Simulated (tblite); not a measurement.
## Run report: C5H7FO2SSi, geometry relaxation

System: C5H7FO2SSi.
Method: GFN2-xTB geometry optimisation, gas phase (tblite 0.8.0).

It belongs to a series of runs on one base structure; here: H replaced by F.

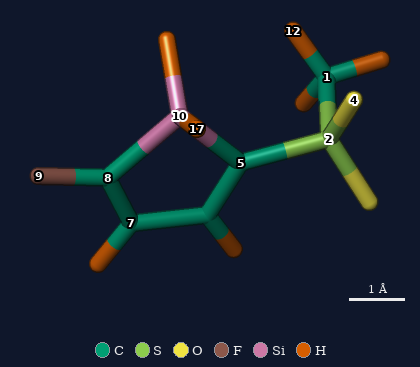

Figure 1. The starting structure (stick view, seen at a tilt; atoms are numbered from 1 in the order of the input).

The input:
```
{"job": {"kind": "relax", "xc": "GFN2-xTB", "basis": "xTB"}, "charge": 0, "multiplicity": 1}
C      2.353800     0.128000    -0.867200
S      1.317800     1.199200     0.112500
O      1.986800     1.323300     1.414100
O      1.045200     2.382100    -0.683000
C     -0.099300     0.274500     0.313700
C     -0.288000    -0.643600     1.271400
C     -1.572000    -1.313000     1.206300
C     -2.352300    -0.900400     0.204200
F     -3.579000    -1.403200    -0.038300
Si    -1.551200     0.437400    -0.823700
H      2.511900    -0.806900    -0.332100
H      1.851600    -0.056400    -1.822700
H      3.293400     0.639300    -1.022200
H      0.442500    -0.883100     2.045200
H     -1.861300    -2.070600     1.924200
H     -1.234100    -0.026500    -2.192000
H     -2.272900     1.732100    -0.720300
```

The first line tells a small driver script what to run in tblite; the rest is the geometry in Å.

Launch command:
```bash
OMP_NUM_THREADS=1 python <driver script> task.json out
```

The program's output:
```
step      E/eV     max force
  0    -871.49424    2.349
  1    -871.58118    1.124
  2    -871.60356    0.544
  3    -871.61787    0.315
  4    -871.63081    0.381
  5    -871.64144    0.245
  6    -871.64630    0.157
  7    -871.64988    0.148
  8    -871.65286    0.113
  9    -871.65495    0.108
 10    -871.65598    0.065
 11    -871.65658    0.064
 12    -871.65705    0.055
 13    -871.65750    0.049
 14    -871.65783    0.038
 15    -871.65804    0.036
 16    -871.65821    0.037
 17    -871.65842    0.039
 18    -871.65866    0.037
 19    -871.65885    0.030
 20    -871.65899    0.032
 21    -871.65913    0.034
 22    -871.65935    0.045
 23    -871.65964    0.047
 24    -871.65991    0.038
 25    -871.66010    0.037
 26    -871.66027    0.032
 27    -871.66048    0.039
 28    -871.66071    0.035
 29    -871.66088    0.027
 30    -871.66100    0.027
 31    -871.66113    0.036
 32    -871.66132    0.039
 33    -871.66155    0.039
 34    -871.66174    0.033
 35    -871.66185    0.022
 36    -871.66191    0.021
 37    -871.66198    0.017
 38    -871.66204    0.020
 39    -871.66209    0.017
 40    -871.66214    0.017
 41    -871.66219    0.017
 42    -871.66224    0.018
 43    -871.66228    0.019
 44    -871.66232    0.017
 45    -871.66236    0.017
 46    -871.66240    0.020
 47    -871.66244    0.017
 48    -871.66248    0.012
 49    -871.66251    0.014
 50    -871.66254    0.014
 51    -871.66257    0.016
 52    -871.66259    0.013
 53    -871.66262    0.013
 54    -871.66264    0.015
 55    -871.66268    0.014
 56    -871.66272    0.018
 57    -871.66277    0.015
 58    -871.66280    0.015
 59    -871.66284    0.014
 60    -871.66287    0.013
 61    -871.66289    0.009
```

Trajectory as extended XYZ (Å, eV, eV/Å), 13 of the 62 frames kept, from step=0 to step=61:
```
17
Properties=species:S:1:pos:R:3:forces:R:3 step=0 energy=-871.49424
C     2.3538    0.1280   -0.8672    0.1020  -0.6170  -0.6760
S     1.3178    1.1992    0.1125    1.6890   1.0710   1.2320
O     1.9868    1.3233    1.4141   -0.7000   0.2490  -1.2550
O     1.0452    2.3821   -0.6830   -0.0690  -0.5330   0.5810
C    -0.0993    0.2745    0.3137   -0.4640  -0.4480   0.3790
C    -0.2880   -0.6436    1.2714    0.1690   0.0480   0.0810
C    -1.5720   -1.3130    1.2063   -0.1570  -0.4600   0.4710
C    -2.3523   -0.9004    0.2042   -0.7340  -0.4710  -0.0360
F    -3.5790   -1.4032   -0.0383    0.1730  -0.0550   0.2130
Si   -1.5512    0.4374   -0.8237   -0.2860   1.0810  -1.0170
H     2.5119   -0.8069   -0.3321   -0.0190   0.1980  -0.0520
H     1.8516   -0.0564   -1.8227    0.2120   0.0810   0.2840
H     3.2934    0.6393   -1.0222    0.0850  -0.0020  -0.0530
H     0.4425   -0.8831    2.0452   -0.2690   0.1370  -0.2750
H    -1.8613   -2.0706    1.9242    0.1000   0.0810  -0.0660
H    -1.2341   -0.0265   -2.1920   -0.0870   0.0990   0.2540
H    -2.2729    1.7321   -0.7203    0.2560  -0.4590  -0.0630
17
Properties=species:S:1:pos:R:3:forces:R:3 step=5 energy=-871.64144
C     2.3813    0.1091   -0.8920   -0.0500   0.0820   0.0950
S     1.3643    1.1997    0.1341   -0.0760   0.2130   0.0940
O     1.9994    1.3803    1.4112    0.0970  -0.0150  -0.0500
O     1.0391    2.3726   -0.6380    0.0050  -0.0520   0.0140
C    -0.1118    0.2777    0.3186    0.0640  -0.0890   0.0690
C    -0.3098   -0.6462    1.2660    0.0050   0.0770  -0.0500
C    -1.5933   -1.3271    1.2116    0.0250  -0.0180   0.0460
C    -2.3698   -0.9139    0.1994   -0.1710  -0.0850  -0.0070
F    -3.5929   -1.4283   -0.0147    0.0190  -0.0210   0.0330
Si   -1.5591    0.4694   -0.8520   -0.0380  -0.1550   0.1410
H     2.5164   -0.8065   -0.3340    0.0910  -0.0540  -0.0620
H     1.8590   -0.0547   -1.8259    0.0720   0.0050   0.0320
H     3.3154    0.6294   -1.0406    0.1440  -0.0840  -0.1070
H     0.4228   -0.8727    2.0287   -0.0960  -0.0020  -0.0250
H    -1.8579   -2.0841    1.9371   -0.0030   0.0720  -0.1020
H    -1.2412   -0.0185   -2.1899   -0.0190   0.0180  -0.0790
H    -2.2691    1.7257   -0.7296   -0.0680   0.1070  -0.0420
17
Properties=species:S:1:pos:R:3:forces:R:3 step=10 energy=-871.65598
C     2.3914    0.1182   -0.8838    0.0450  -0.0150  -0.0280
S     1.3706    1.2125    0.1456    0.0190  -0.0250  -0.0310
O     2.0240    1.3967    1.4132   -0.0340  -0.0180  -0.0440
O     1.0333    2.3781   -0.6298    0.0180   0.0070   0.0130
C    -0.1082    0.2767    0.3185   -0.0130   0.0190  -0.0160
C    -0.3190   -0.6432    1.2641    0.0180   0.0110   0.0000
C    -1.5994   -1.3273    1.2091   -0.0140  -0.0040   0.0000
C    -2.3872   -0.9245    0.2018   -0.0200   0.0420  -0.0310
F    -3.6068   -1.4466   -0.0030    0.0100  -0.0160   0.0140
Si   -1.5715    0.4604   -0.8441    0.0130   0.0040  -0.0010
H     2.5342   -0.8101   -0.3465    0.0240   0.0120   0.0260
H     1.8726   -0.0504   -1.8180   -0.0300   0.0320   0.0000
H     3.3398    0.6075   -1.0621    0.0410   0.0120   0.0110
H     0.4046   -0.8736    2.0298   -0.0090  -0.0220   0.0610
H    -1.8599   -2.0836    1.9308   -0.0160  -0.0280   0.0140
H    -1.2508   -0.0094   -2.1940   -0.0430   0.0190   0.0270
H    -2.2748    1.7306   -0.7413   -0.0100  -0.0300  -0.0160
17
Properties=species:S:1:pos:R:3:forces:R:3 step=15 energy=-871.65804
C     2.4015    0.1188   -0.8871    0.0000   0.0120   0.0020
S     1.3738    1.2107    0.1398    0.0120  -0.0070   0.0070
O     2.0233    1.3932    1.4083    0.0100  -0.0080   0.0340
O     1.0370    2.3805   -0.6294    0.0070  -0.0160  -0.0200
C    -0.1069    0.2758    0.3180    0.0070  -0.0250  -0.0070
C    -0.3196   -0.6425    1.2661   -0.0160   0.0020   0.0040
C    -1.6016   -1.3260    1.2088   -0.0040   0.0040   0.0100
C    -2.3914   -0.9219    0.2031    0.0160  -0.0040   0.0140
F    -3.6076   -1.4522    0.0004   -0.0020   0.0060  -0.0050
Si   -1.5728    0.4601   -0.8411   -0.0070   0.0150  -0.0100
H     2.5437   -0.8072   -0.3444    0.0050   0.0180  -0.0140
H     1.8714   -0.0432   -1.8165    0.0340  -0.0070  -0.0070
H     3.3525    0.6059   -1.0641   -0.0180   0.0080  -0.0030
H     0.3959   -0.8770    2.0400   -0.0070   0.0090   0.0020
H    -1.8633   -2.0854    1.9279   -0.0020  -0.0050   0.0030
H    -1.2627   -0.0047   -2.1927   -0.0200  -0.0050  -0.0100
H    -2.2801    1.7270   -0.7469   -0.0150   0.0030   0.0020
17
Properties=species:S:1:pos:R:3:forces:R:3 step=20 energy=-871.65899
C     2.4075    0.1223   -0.8889    0.0110  -0.0110   0.0030
S     1.3777    1.2067    0.1405   -0.0130  -0.0060  -0.0030
O     2.0230    1.3879    1.4122   -0.0090  -0.0030  -0.0160
O     1.0427    2.3743   -0.6330   -0.0070   0.0050   0.0210
C    -0.1038    0.2690    0.3140   -0.0080   0.0060   0.0050
C    -0.3229   -0.6414    1.2691    0.0060  -0.0030  -0.0040
C    -1.6046   -1.3248    1.2127    0.0020   0.0010  -0.0080
C    -2.3917   -0.9201    0.2055   -0.0130  -0.0010   0.0030
F    -3.6068   -1.4519    0.0005   -0.0090   0.0070  -0.0100
Si   -1.5741    0.4625   -0.8410   -0.0040  -0.0160   0.0060
H     2.5517   -0.8022   -0.3464    0.0190  -0.0250  -0.0060
H     1.8814   -0.0413   -1.8200    0.0130  -0.0030  -0.0020
H     3.3567    0.6115   -1.0658    0.0060   0.0230   0.0040
H     0.3888   -0.8747    2.0467    0.0070   0.0180  -0.0050
H    -1.8660   -2.0883    1.9283    0.0020   0.0170   0.0010
H    -1.2776   -0.0039   -2.1956   -0.0110  -0.0010  -0.0020
H    -2.2889    1.7264   -0.7485    0.0080  -0.0080   0.0120
17
Properties=species:S:1:pos:R:3:forces:R:3 step=25 energy=-871.66010
C     2.4208    0.1222   -0.8900   -0.0050   0.0090  -0.0080
S     1.3786    1.1980    0.1394    0.0060   0.0060  -0.0060
O     2.0193    1.3780    1.4133    0.0000  -0.0190   0.0070
O     1.0450    2.3689   -0.6293   -0.0080   0.0060  -0.0090
C    -0.1045    0.2627    0.3089    0.0020  -0.0030  -0.0150
C    -0.3260   -0.6403    1.2703   -0.0150   0.0090  -0.0060
C    -1.6085   -1.3231    1.2147   -0.0100   0.0010   0.0070
C    -2.3972   -0.9180    0.2088    0.0070  -0.0100  -0.0100
F    -3.6118   -1.4478   -0.0035   -0.0030  -0.0060   0.0240
Si   -1.5788    0.4591   -0.8406   -0.0010   0.0040  -0.0120
H     2.5734   -0.8060   -0.3546    0.0280   0.0230  -0.0080
H     1.9029   -0.0418   -1.8255   -0.0110  -0.0040  -0.0020
H     3.3619    0.6294   -1.0638    0.0030  -0.0140   0.0310
H     0.3844   -0.8623    2.0528   -0.0060  -0.0040  -0.0180
H    -1.8688   -2.0846    1.9318   -0.0060  -0.0020   0.0150
H    -1.3025   -0.0040   -2.1998    0.0070  -0.0070  -0.0060
H    -2.2951    1.7215   -0.7427    0.0120   0.0100   0.0160
17
Properties=species:S:1:pos:R:3:forces:R:3 step=30 energy=-871.66100
C     2.4304    0.1251   -0.8929    0.0100   0.0040   0.0050
S     1.3788    1.1919    0.1369   -0.0050  -0.0120  -0.0030
O     2.0155    1.3640    1.4141   -0.0060  -0.0020  -0.0010
O     1.0449    2.3661   -0.6273    0.0110  -0.0050   0.0040
C    -0.1054    0.2569    0.2996   -0.0050  -0.0110  -0.0050
C    -0.3318   -0.6371    1.2683    0.0050  -0.0130  -0.0040
C    -1.6142   -1.3206    1.2180    0.0060   0.0080  -0.0030
C    -2.4009   -0.9199    0.2088   -0.0080  -0.0010   0.0100
F    -3.6175   -1.4469    0.0016   -0.0060  -0.0100   0.0120
Si   -1.5833    0.4564   -0.8439   -0.0120  -0.0080  -0.0030
H     2.5993   -0.8028   -0.3624   -0.0210   0.0050   0.0160
H     1.9171   -0.0428   -1.8306    0.0150   0.0120   0.0050
H     3.3685    0.6413   -1.0535    0.0000   0.0150  -0.0220
H     0.3790   -0.8539    2.0514   -0.0010  -0.0090  -0.0040
H    -1.8734   -2.0800    1.9391   -0.0050   0.0240  -0.0050
H    -1.3193   -0.0065   -2.2054    0.0090  -0.0010  -0.0070
H    -2.2947    1.7208   -0.7317    0.0120   0.0040   0.0060
17
Properties=species:S:1:pos:R:3:forces:R:3 step=36 energy=-871.66191
C     2.4443    0.1306   -0.8944   -0.0040   0.0050  -0.0010
S     1.3785    1.1827    0.1334   -0.0040   0.0090   0.0080
O     2.0069    1.3464    1.4160   -0.0160   0.0030   0.0020
O     1.0486    2.3619   -0.6247   -0.0030   0.0030   0.0050
C    -0.1067    0.2455    0.2853    0.0100  -0.0010  -0.0100
C    -0.3353   -0.6384    1.2627    0.0090   0.0040  -0.0080
C    -1.6199   -1.3153    1.2203   -0.0060  -0.0050   0.0010
C    -2.4094   -0.9212    0.2110   -0.0070   0.0050  -0.0040
F    -3.6268   -1.4512    0.0146   -0.0060   0.0070   0.0000
Si   -1.5920    0.4496   -0.8495    0.0180  -0.0030   0.0030
H     2.6173   -0.7955   -0.3624    0.0020   0.0000   0.0000
H     1.9379   -0.0388   -1.8350    0.0000  -0.0050  -0.0080
H     3.3757    0.6599   -1.0515    0.0080  -0.0020  -0.0030
H     0.3746   -0.8507    2.0474    0.0100  -0.0080  -0.0010
H    -1.8818   -2.0659    1.9480   -0.0080  -0.0090   0.0170
H    -1.3320   -0.0095   -2.2138   -0.0070   0.0060   0.0090
H    -2.2870    1.7218   -0.7172    0.0060  -0.0110  -0.0110
17
Properties=species:S:1:pos:R:3:forces:R:3 step=41 energy=-871.66219
C     2.4483    0.1338   -0.8955    0.0060   0.0000  -0.0010
S     1.3778    1.1816    0.1328    0.0050  -0.0040  -0.0060
O     1.9994    1.3426    1.4188    0.0040   0.0030   0.0060
O     1.0484    2.3627   -0.6222   -0.0110   0.0030   0.0020
C    -0.1042    0.2398    0.2796   -0.0040  -0.0090   0.0090
C    -0.3351   -0.6405    1.2598   -0.0050  -0.0130   0.0060
C    -1.6224   -1.3146    1.2219    0.0040   0.0010   0.0030
C    -2.4126   -0.9208    0.2128    0.0110  -0.0010   0.0050
F    -3.6315   -1.4487    0.0186    0.0040   0.0160   0.0030
Si   -1.5910    0.4462   -0.8500   -0.0160  -0.0030  -0.0040
H     2.6226   -0.7919   -0.3627    0.0030   0.0050  -0.0030
H     1.9448   -0.0386   -1.8376   -0.0020   0.0040   0.0080
H     3.3794    0.6644   -1.0521   -0.0020  -0.0030   0.0030
H     0.3758   -0.8525    2.0442    0.0010  -0.0050  -0.0040
H    -1.8861   -2.0615    1.9540    0.0050   0.0080  -0.0050
H    -1.3376   -0.0092   -2.2153    0.0000  -0.0080  -0.0130
H    -2.2827    1.7193   -0.7170   -0.0030   0.0070  -0.0060
17
Properties=species:S:1:pos:R:3:forces:R:3 step=46 energy=-871.66240
C     2.4519    0.1366   -0.8958   -0.0040   0.0030   0.0070
S     1.3769    1.1804    0.1327   -0.0070  -0.0040   0.0070
O     1.9947    1.3410    1.4209    0.0060  -0.0020  -0.0090
O     1.0438    2.3629   -0.6190   -0.0030  -0.0120   0.0000
C    -0.1035    0.2340    0.2766    0.0020   0.0070  -0.0050
C    -0.3340   -0.6448    1.2584    0.0060   0.0070  -0.0070
C    -1.6232   -1.3146    1.2239    0.0020  -0.0010  -0.0050
C    -2.4125   -0.9199    0.2147   -0.0090   0.0040   0.0000
F    -3.6346   -1.4405    0.0228   -0.0100  -0.0010   0.0060
Si   -1.5922    0.4434   -0.8524    0.0190   0.0070  -0.0010
H     2.6271   -0.7887   -0.3632    0.0010  -0.0040   0.0030
H     1.9480   -0.0368   -1.8373    0.0000   0.0070   0.0010
H     3.3829    0.6669   -1.0520    0.0000   0.0080  -0.0010
H     0.3783   -0.8574    2.0412   -0.0010  -0.0040   0.0000
H    -1.8885   -2.0577    1.9586   -0.0010  -0.0040   0.0000
H    -1.3420   -0.0117   -2.2195   -0.0020  -0.0050   0.0080
H    -2.2803    1.7191   -0.7204    0.0010  -0.0040  -0.0050
17
Properties=species:S:1:pos:R:3:forces:R:3 step=51 energy=-871.66257
C     2.4557    0.1396   -0.8948    0.0020  -0.0020  -0.0060
S     1.3762    1.1776    0.1333    0.0080   0.0050  -0.0020
O     1.9932    1.3378    1.4217    0.0020   0.0050   0.0050
O     1.0387    2.3594   -0.6173    0.0040   0.0060  -0.0040
C    -0.1018    0.2296    0.2732    0.0000  -0.0060   0.0030
C    -0.3332   -0.6481    1.2557   -0.0040  -0.0070   0.0030
C    -1.6242   -1.3144    1.2240   -0.0060   0.0010  -0.0010
C    -2.4149   -0.9173    0.2166   -0.0010   0.0050  -0.0010
F    -3.6399   -1.4334    0.0294    0.0020   0.0050   0.0030
Si   -1.5902    0.4421   -0.8543   -0.0140  -0.0070   0.0040
H     2.6331   -0.7862   -0.3634    0.0030   0.0020  -0.0030
H     1.9522   -0.0327   -1.8366    0.0000  -0.0030  -0.0040
H     3.3851    0.6731   -1.0510   -0.0030   0.0040   0.0070
H     0.3792   -0.8618    2.0380    0.0010  -0.0010   0.0000
H    -1.8907   -2.0545    1.9616    0.0000  -0.0030  -0.0070
H    -1.3474   -0.0164   -2.2214    0.0050  -0.0060   0.0060
H    -2.2782    1.7178   -0.7245    0.0030   0.0020  -0.0030
17
Properties=species:S:1:pos:R:3:forces:R:3 step=56 energy=-871.66272
C     2.4586    0.1423   -0.8955   -0.0010   0.0040   0.0050
S     1.3765    1.1765    0.1337   -0.0100  -0.0050  -0.0050
O     1.9931    1.3383    1.4223   -0.0080  -0.0020  -0.0090
O     1.0362    2.3575   -0.6170    0.0040   0.0020   0.0030
C    -0.1005    0.2246    0.2714   -0.0040   0.0100   0.0030
C    -0.3329   -0.6528    1.2538    0.0010   0.0060   0.0010
C    -1.6263   -1.3143    1.2239    0.0070  -0.0070   0.0050
C    -2.4186   -0.9133    0.2194   -0.0020  -0.0060   0.0120
F    -3.6460   -1.4244    0.0367   -0.0090  -0.0010  -0.0030
Si   -1.5911    0.4397   -0.8542    0.0130   0.0120  -0.0010
H     2.6393   -0.7834   -0.3651    0.0010  -0.0010  -0.0040
H     1.9556   -0.0299   -1.8378    0.0110   0.0010   0.0020
H     3.3857    0.6807   -1.0475    0.0010  -0.0010  -0.0080
H     0.3803   -0.8677    2.0352   -0.0060  -0.0040   0.0010
H    -1.8934   -2.0547    1.9606   -0.0040  -0.0080   0.0020
H    -1.3489   -0.0249   -2.2191    0.0050  -0.0080  -0.0020
H    -2.2747    1.7179   -0.7309    0.0010   0.0080   0.0000
17
Properties=species:S:1:pos:R:3:forces:R:3 step=61 energy=-871.66289
C     2.4618    0.1457   -0.8957    0.0020  -0.0020  -0.0040
S     1.3753    1.1753    0.1326   -0.0010   0.0030   0.0060
O     1.9908    1.3380    1.4215   -0.0020  -0.0040   0.0060
O     1.0348    2.3568   -0.6171   -0.0070  -0.0040  -0.0040
C    -0.1008    0.2222    0.2715   -0.0050   0.0010   0.0020
C    -0.3333   -0.6568    1.2527   -0.0020  -0.0010   0.0010
C    -1.6281   -1.3163    1.2245   -0.0050   0.0030  -0.0030
C    -2.4228   -0.9094    0.2242    0.0010   0.0050  -0.0080
F    -3.6530   -1.4153    0.0437    0.0070   0.0010   0.0010
Si   -1.5907    0.4394   -0.8539   -0.0070  -0.0030   0.0010
H     2.6458   -0.7807   -0.3680    0.0020   0.0000   0.0040
H     1.9620   -0.0270   -1.8393    0.0000   0.0000  -0.0080
H     3.3866    0.6885   -1.0462    0.0050   0.0000  -0.0030
H     0.3799   -0.8750    2.0331    0.0000   0.0000   0.0020
H    -1.8968   -2.0579    1.9598    0.0060   0.0000   0.0010
H    -1.3481   -0.0364   -2.2159    0.0000   0.0010   0.0090
H    -2.2702    1.7208   -0.7374    0.0050   0.0000  -0.0020
```

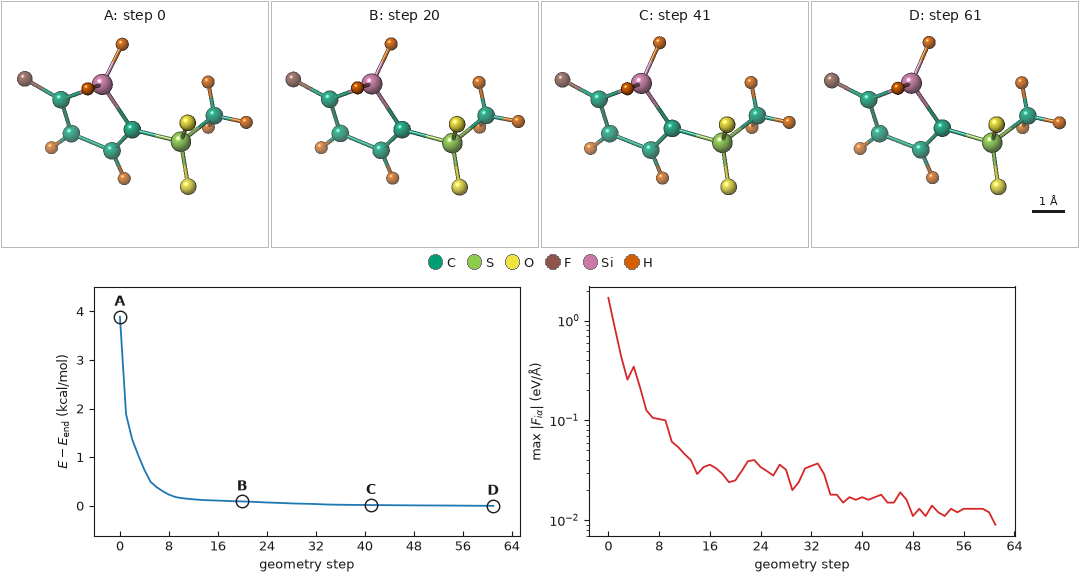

Figure 2. Frames of the relaxation (ball-and-stick view, seen at a tilt) above the curves, on which the letters mark them (steps are counted from 0).

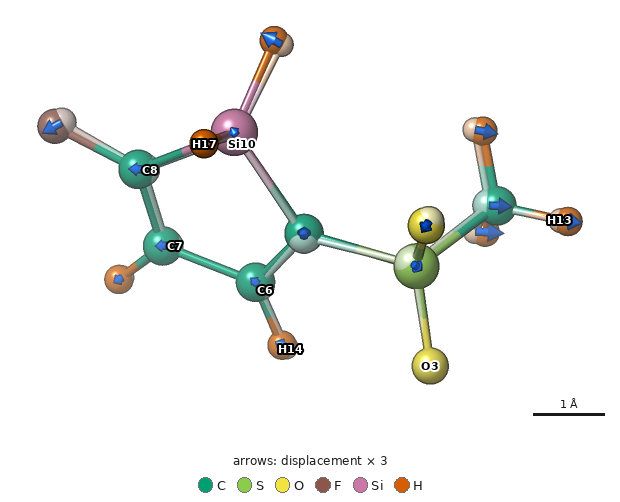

Figure 3. Start (faint) and end (solid) with the displacements as blue arrows, magnified 3 times (ball-and-stick view, seen at a tilt). The two geometries are laid on each other by the best rigid fit. Over 61 geometry steps the energy falls by 3.89 kcal/mol. The largest force component goes from 1.7 to 0.009 eV/Å. H11 moves most after the best rigid fit: 0.14 Å. By element the largest moves are H 0.14 Å, C 0.11 Å, F 0.11 Å, O 0.07 Å, S 0.07 Å, Si 0.05 Å. Among the contacts that change: S2–C5 1.704 → 1.763 Å, C8–Si10 1.868 → 1.917 Å, C1–S2 1.783 → 1.816 Å, S2–O3 1.469 → 1.438 Å. Among the angles that change: O4–S2–C5 110.5° → 106.7°, C1–S2–O3 105.8° → 108.4°, F9–C8–Si10 124.0° → 126.0°. (Atoms are counted from 1 in the order of the input.)

Results in brief:

| quantity | value |
| --- | --- |
| outcome | converged |
| total energy | −871.6629 eV |
| hardware | 1 CPU thread, shared host |
| wall time | 0.57 s |
| peak memory | 0.18 GiB |

Hardware used: one thread of Arm Neoverse V1. The machine was shared with other jobs.
